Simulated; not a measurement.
# Diamond(111) ending in Li, face by face

A diamond(111) slab of 6 atomic planes whose upper face ends in Li on 25 % of the surface atoms and hydrogen on the rest, and whose lower face ends in hydrogen (a = 2.522 Å in the plane for the 1 × 1 cell; the run's own cell, to which the k-points belong, is 2 × 2). Each panel weighs the states by their share in the outer region on that side and the vacuum beyond, unfolded onto the zone of the 1 × 1 surface cell. Taken from a PBE calculation by the program (a plane-wave cutoff of 420 eV and 6 × 6 × 1 k-points). Zero is the highest filled state on the path.

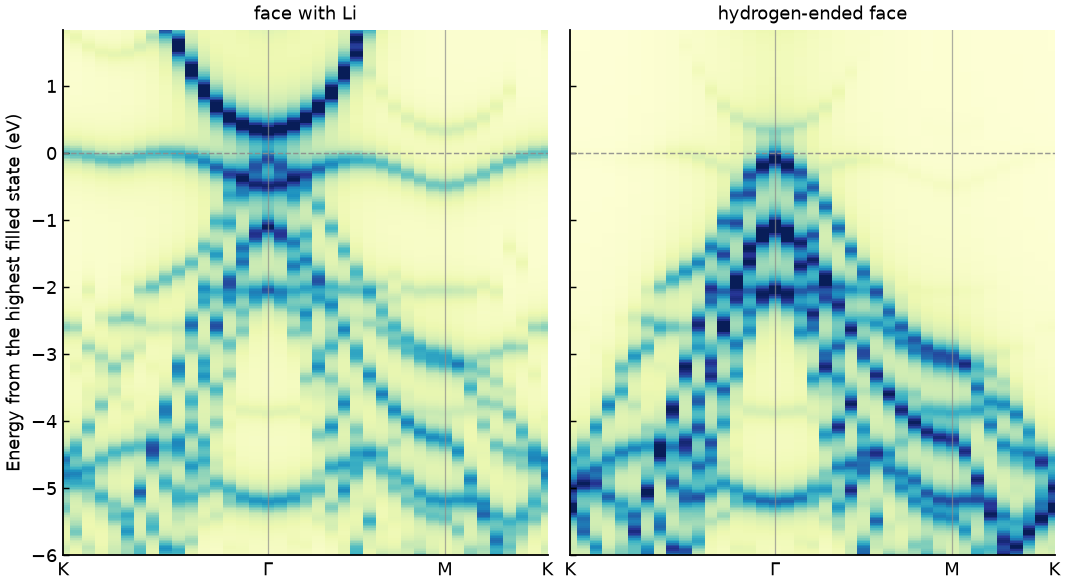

Some levels keep to one side. These, for example, have over 60 % of the weight in the outer layers of one face and under 10 % in those of the other:

| held by | point | energy (eV) | share there (%) | share at the other face (%) |
| --- | --- | --- | --- | --- |
| face with Li | Γ | −0.49 | 90 | 3 |
| face with Li | K | 0.00 | 72 | 1 |
| face with Li | Γ | 0.33 | 73 | 7 |

The region with Li holds two atomic planes of diamond and that of the other face three, so diamond's own bands carry less weight in the former. For comparison, half of the levels shown have more than 20 % of their weight in the outer layers with Li and more than 32 % in those of the other face. In so thin a slab bulk bands appear as separate lines too, which reach both faces. For this picture levels are drawn 200 meV wide (full width at half height); dark means much weight. Each panel has its own colour scale. Spin–orbit coupling is left out.

Cost of the run (SCF, states at listed k-points and DOS, PBE, LiH7C24, 32 atoms, k-mesh 6×6×1, cutoff 420 eV): 87 s of wall time on 4 threads of Arm Neoverse V1, shared host.
